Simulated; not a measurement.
Sn24O47: single-point calculation (part 1 of 2)

- system: Sn24O47 (defect cell, 71 atoms in the cell)
- method: DFT, HSE06, PAW, plane waves (unnamed code)

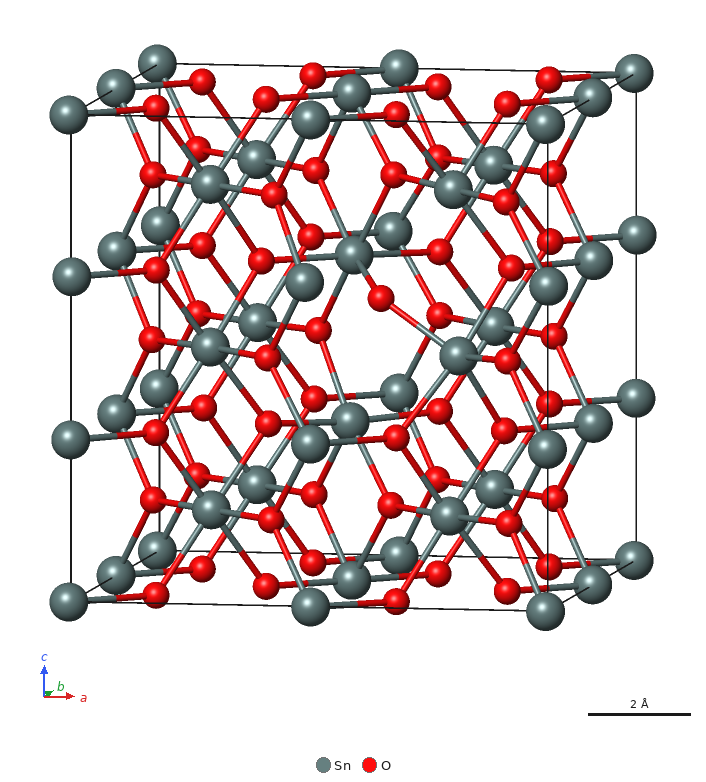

Fig. 1: The structure (ball-and-stick view of the cell of the calculation, seen slightly off an axis). An atom can appear more than once, as a periodic image. Near neighbours in the periodic cell (some may lie outside the picture): Sn has 6 O at 2.02 to 2.17 Å; Sn has 5 O at 1.97 to 2.09 Å; O has 3 Sn at 2.00 to 2.14 Å; O has 2 Sn at 1.97 to 2.17 Å.

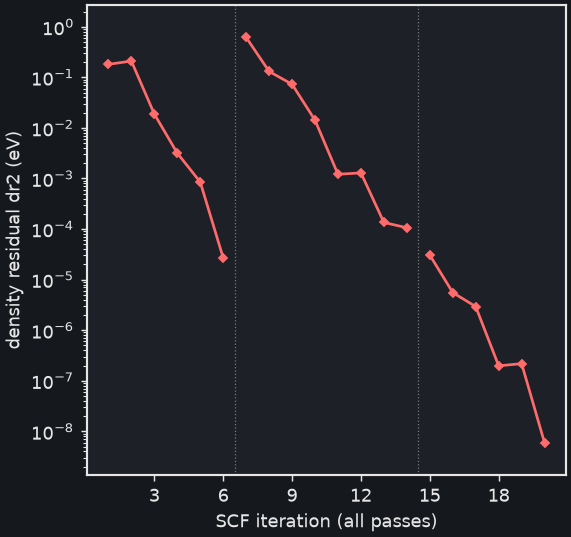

Fig. 2: Convergence of the self-consistent field: density residual dr2 against the SCF iteration. The run starts with a semilocal functional; after that each stretch between dotted lines is one SCF of the hybrid functional between two exact rebuilds of the exchange operator by the outer loop. Early passes are stopped at a loose threshold. The passes take 6, 8 and 6 iterations.

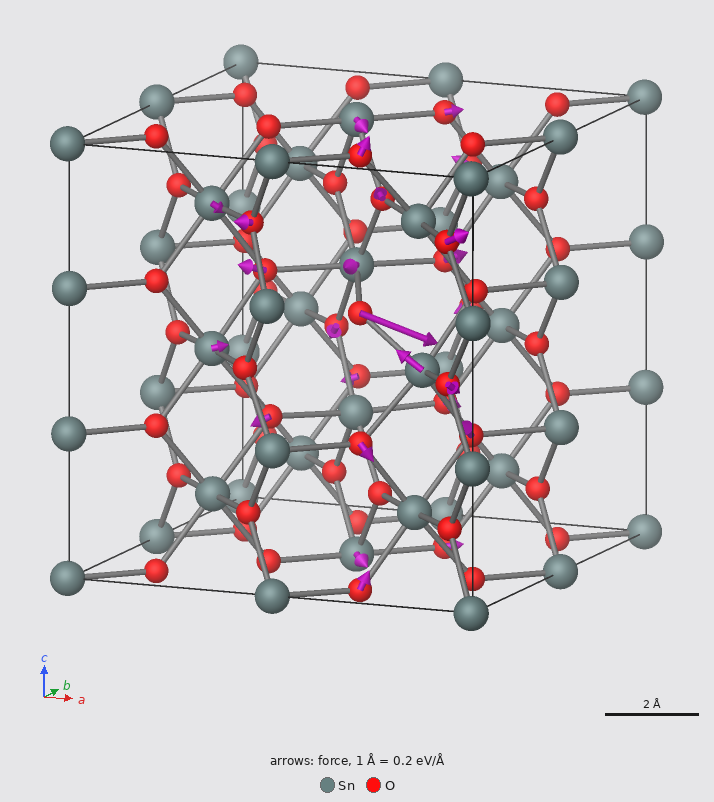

Fig. 3: Forces on the atoms as pink arrows (ball-and-stick view of the cell of the calculation, seen slightly off an axis); the smallest are left out. The largest act on O33 (0.37 eV/Å); O39, O68 (0.15 eV/Å); Sn20 (0.15 eV/Å); O44 (0.14 eV/Å), among others. Atoms are counted from 1 in the order of the input and aren't labelled in the picture. 

The input that produced these results follows, with the program's output.

The input:
```yaml
crystal:
  lattice:
    - [9.538092, 0.000000, 0.000000]
    - [0.000000, 9.538092, 0.000000]
    - [0.000000, 0.000000, 9.636303]
  atoms:
    - { symbol: Sn, position: [0.995438, 0.000534, 0.998899] }
    - { symbol: Sn, position: [0.000034, 0.996940, 0.332333] }
    - { symbol: Sn, position: [0.003082, 0.993758, 0.667719] }
    - { symbol: Sn, position: [0.001432, 0.501660, 0.001255] }
    - { symbol: Sn, position: [0.002242, 0.504302, 0.332500] }
    - { symbol: Sn, position: [0.003402, 0.501820, 0.667056] }
    - { symbol: Sn, position: [0.502550, 0.000967, 0.998593] }
    - { symbol: Sn, position: [0.501923, 0.003057, 0.332782] }
    - { symbol: Sn, position: [0.490197, 0.998790, 0.665044] }
    - { symbol: Sn, position: [0.495760, 0.502682, 0.000770] }
    - { symbol: Sn, position: [0.491834, 0.505223, 0.326117] }
    - { symbol: Sn, position: [0.503980, 0.483957, 0.670501] }
    - { symbol: Sn, position: [0.248457, 0.248376, 0.167209] }
    - { symbol: Sn, position: [0.246222, 0.249048, 0.501285] }
    - { symbol: Sn, position: [0.245813, 0.250194, 0.835248] }
    - { symbol: Sn, position: [0.250154, 0.756237, 0.165551] }
    - { symbol: Sn, position: [0.252771, 0.747537, 0.499363] }
    - { symbol: Sn, position: [0.250875, 0.746624, 0.834113] }
    - { symbol: Sn, position: [0.747728, 0.250551, 0.163926] }
    - { symbol: Sn, position: [0.766912, 0.250858, 0.492896] }
    - { symbol: Sn, position: [0.754074, 0.258323, 0.833404] }
    - { symbol: Sn, position: [0.749472, 0.750176, 0.166222] }
    - { symbol: Sn, position: [0.750033, 0.749603, 0.500895] }
    - { symbol: Sn, position: [0.748079, 0.747060, 0.832270] }
    - { symbol: O, position: [0.150086, 0.151828, 0.000091] }
    - { symbol: O, position: [0.149121, 0.153351, 0.333760] }
    - { symbol: O, position: [0.151037, 0.150006, 0.667786] }
    - { symbol: O, position: [0.153962, 0.654259, 0.001262] }
    - { symbol: O, position: [0.157138, 0.653681, 0.332119] }
    - { symbol: O, position: [0.154195, 0.653412, 0.665558] }
    - { symbol: O, position: [0.653768, 0.154365, 0.996458] }
    - { symbol: O, position: [0.652983, 0.158312, 0.332334] }
    - { symbol: O, position: [0.597144, 0.287212, 0.603949] }
    - { symbol: O, position: [0.647768, 0.657858, 0.000508] }
    - { symbol: O, position: [0.652305, 0.649964, 0.335329] }
    - { symbol: O, position: [0.654002, 0.644160, 0.663393] }
    - { symbol: O, position: [0.345195, 0.346441, 0.001746] }
    - { symbol: O, position: [0.350370, 0.342757, 0.335956] }
    - { symbol: O, position: [0.334089, 0.351407, 0.668852] }
    - { symbol: O, position: [0.350374, 0.847314, 0.997589] }
    - { symbol: O, position: [0.353628, 0.843463, 0.334417] }
    - { symbol: O, position: [0.346763, 0.843523, 0.666955] }
    - { symbol: O, position: [0.850814, 0.346407, 0.001468] }
    - { symbol: O, position: [0.842913, 0.355986, 0.329826] }
    - { symbol: O, position: [0.860591, 0.340303, 0.665843] }
    - { symbol: O, position: [0.845793, 0.845944, 0.998923] }
    - { symbol: O, position: [0.847012, 0.844868, 0.333584] }
    - { symbol: O, position: [0.848893, 0.842246, 0.667224] }
    - { symbol: O, position: [0.097705, 0.403838, 0.168200] }
    - { symbol: O, position: [0.095363, 0.402917, 0.497608] }
    - { symbol: O, position: [0.096966, 0.405182, 0.835659] }
    - { symbol: O, position: [0.096418, 0.904556, 0.165139] }
    - { symbol: O, position: [0.098835, 0.901043, 0.498515] }
    - { symbol: O, position: [0.098256, 0.901785, 0.835515] }
    - { symbol: O, position: [0.595536, 0.405662, 0.166841] }
    - { symbol: O, position: [0.601507, 0.407185, 0.845176] }
    - { symbol: O, position: [0.599049, 0.905541, 0.167082] }
    - { symbol: O, position: [0.603974, 0.913295, 0.503330] }
    - { symbol: O, position: [0.601563, 0.909996, 0.827097] }
    - { symbol: O, position: [0.402136, 0.095831, 0.165717] }
    - { symbol: O, position: [0.395454, 0.092148, 0.498349] }
    - { symbol: O, position: [0.407047, 0.103284, 0.831622] }
    - { symbol: O, position: [0.398507, 0.599954, 0.164486] }
    - { symbol: O, position: [0.409791, 0.587325, 0.503152] }
    - { symbol: O, position: [0.403321, 0.593830, 0.830844] }
    - { symbol: O, position: [0.900700, 0.096592, 0.167922] }
    - { symbol: O, position: [0.899522, 0.088510, 0.501995] }
    - { symbol: O, position: [0.895684, 0.092616, 0.828305] }
    - { symbol: O, position: [0.903496, 0.598632, 0.166334] }
    - { symbol: O, position: [0.902683, 0.595545, 0.499940] }
    - { symbol: O, position: [0.901504, 0.594623, 0.833826] }
  symmetry: { detect: false }
kpoints:
  mp_grid: { grid: [1, 1, 1], shift: [0.25, 0.25, 0.25] }
hamiltonian:
  xc: hse06
scf:
  occupations: { method: fermi_dirac, width: 0.01 }
output:
  forces: true
  eigenvalues: true
  populations: true
  eigenstates: { kpoints: [[0.25, 0.25, 0.25]], e_range: [-6.0, 6.0], localisation: true }
  write_density: true
  write_potential: true
  elf: true
  volumetric_format: npy
```

Run as:
```bash
dft run in.yaml --threads 5 --pin off --max-ram 61750MiB --runs-dir r --events-out ev --progress --plain --backend cuda --devices 0, --max-vram 37GiB
```

The program's output:
```
Pseudopotentials: kind: paw
Functional definition: HSE06
  parameter a = 0.25
  parameter omega = 0.11/bohr
  exchange = pbe_x - a*pbe_x_sr(omega) + a*exact_x_sr(omega)
  correlation = pbe_c
Crystal: 71 atoms, lattice volume = 876.665 Å³
Basis set: ecut = 420 eV, 17113 PW (Γ), exchange–correlation on 128×128×144 points (8 copies of the dense FFT grid, shifted against one another)
Bands: 380, of which v1, the nominal top of the filled ones, is band 309 counted from 1 (308 counted from 0)
Symmetry: 1 space group operations
k-points: 1
Non-local potential: Sn, projectors of the file, l = 0: 2, l = 1: 2, l = 2: 2, l = 3: 2
Non-local potential: O, projectors of the file, l = 0: 2, l = 1: 2, l = 2: 1
PAW form: soft (Blöchl's): semilocal exchange-correlation on the pseudo side does not see the compensation charge
PAW frozen core: Sn, regenerated for the run's functional, and the local potential with it (the file was generated under x = pbe(κ = 0.804, μ = 0.2195149727645171), c = pbe(β = 0.06672455060314922))
PAW frozen core: O, regenerated for the run's functional, and the local potential with it (the file was generated under x = pbe(κ = 0.804, μ = 0.2195149727645171), c = pbe(β = 0.06672455060314922))
PAW one-centre angular grid: Sn, 590 points (default); XC on 64 Gauss nodes
PAW one-centre angular grid: O, 110 points (default); XC on 96 Gauss nodes
Initial density: superposition of atomic densities (neutral atoms: chi_scale 0, normalization atom), corrected by the library's trained network
Initial wavefunctions: pseudopotential atomic-orbital guess
Functional: x = pbe(κ = 0.804, μ = 0.2195149727645171), c = pbe(β = 0.06672455060314922), warm-up for x = pbe(κ = 0.804, μ = 0.2195149727645171) + 0.25 (exact − pbe) at short range (hse, ω = 0.20786987370883472 Å⁻¹), c = pbe(β = 0.06672455060314922); HSE06 as pw.x's `hse` composes it (authors' and Libxc's form: `xc: wpbeh`)
SCF iter   1: F=—  HF=-171244.658261 eV  |F-HF|=—  |Δ(HF+E_count)|=         —  Δρ=3.26e-3  dr2=1.81e-1  ethr=1.77e-3  ⟨swp⟩=7.0  Hψ=1732  notcnv=0
preconditioner: auto → none  [insulator: Δε(μ)=1.185 eV  Ē_g=19.407 eV  σ=0.010 eV  W_gap=1.00  n_scr=250 (ndim 8)  ℏωp=31.2 eV  f_vac=0.028  D(μ)=0.00/eV (n_scr^D=0)]
SCF iter   2: F=—  HF=-171244.692028 eV  |F-HF|=—  |Δ(HF+E_count)|=   3.38e-2  Δρ=3.16e-3  dr2=2.10e-1  ethr=2.93e-5  ⟨swp⟩=13.0  Hψ=1385  notcnv=0  defer=5
iter 3 solved again at ethr=2.50e-6 eV; its pass at ethr=2.93e-5 eV (dr2=1.55e-2 eV) is discarded
SCF iter   3: F=—  HF=-171244.654463 eV  |F-HF|=—  |Δ(HF+E_count)|=   3.76e-2  Δρ=1.44e-3  dr2=1.88e-2  ethr=2.50e-6  ⟨swp⟩=7.0  Hψ=2132  notcnv=0  defer=18
eigensolver tolerance schedule calibrated: the retry pair's looser diagonalisation under-reported the residual by θ = 0.18 (0.17/decade); ethr = c·dr2/N_el runs at the constant in force after the calibration composes with the one it found (an armed cap, an earlier calibration), c = 3.5e-2
SCF iter   4: F=—  HF=-171244.652891 eV  |F-HF|=—  |Δ(HF+E_count)|=   1.57e-3  Δρ=6.86e-4  dr2=3.17e-3  ethr=1.08e-6  ⟨swp⟩=15.0  Hψ=1114  notcnv=0  defer=4
SCF iter   5: F=—  HF=-171244.653201 eV  |F-HF|=—  |Δ(HF+E_count)|=   3.10e-4  Δρ=3.17e-4  dr2=8.51e-4  ethr=1.81e-7  ⟨swp⟩=7.0  Hψ=1002  notcnv=0  defer=3
SCF iter   6: F=-171244.653141 eV  HF=-171244.653131 eV  |F-HF|=1.02e-5  |Δ(HF+E_count)|=   6.99e-5  Δρ=7.30e-5  dr2=2.69e-5  ethr=4.87e-8  ⟨swp⟩=6.0  Hψ=848  notcnv=0  defer=3
SCF 1 stopped early in 6 iterations: F = -171244.653141 eV  dr2 = 2.69e-5
  greatest PAW one-centre occupation: 0.996 electrons in one spin orbital (limit 2), on the Sn atom at site 9 (counted from 0), in its partial waves of l = 2
Initial density: handed on by an earlier stage of this run
Initial wavefunctions: those handed on with the density
Functional: x = pbe(κ = 0.804, μ = 0.2195149727645171) + 0.25 (exact − pbe) at short range (hse, ω = 0.20786987370883472 Å⁻¹), c = pbe(β = 0.06672455060314922); HSE06 as pw.x's `hse` composes it (authors' and Libxc's form: `xc: wpbeh`)
Exchange kernel: α = 0.2500, screened, ω = 0.2079 Å⁻¹, Wigner–Seitz truncation, v(0) = 883.5903 eV·Å³, q-mesh 1×1×1, nearest image of the exchange supercell L = 9.54 Å, pair-density grid 48×48×48, without the augmentation charges, whose exchange is taken in its separable form (sized by the pseudopotential files, 64×64×72 at the most)
Frozen-core exchange: fock
```

The HSE06 single point behind this (71 atoms in its input) took 37 s (wall time) on one NVIDIA H100 GPU, with 5 threads of AMD EPYC 7R13. The host was shared, and the unnamed code was a development build.
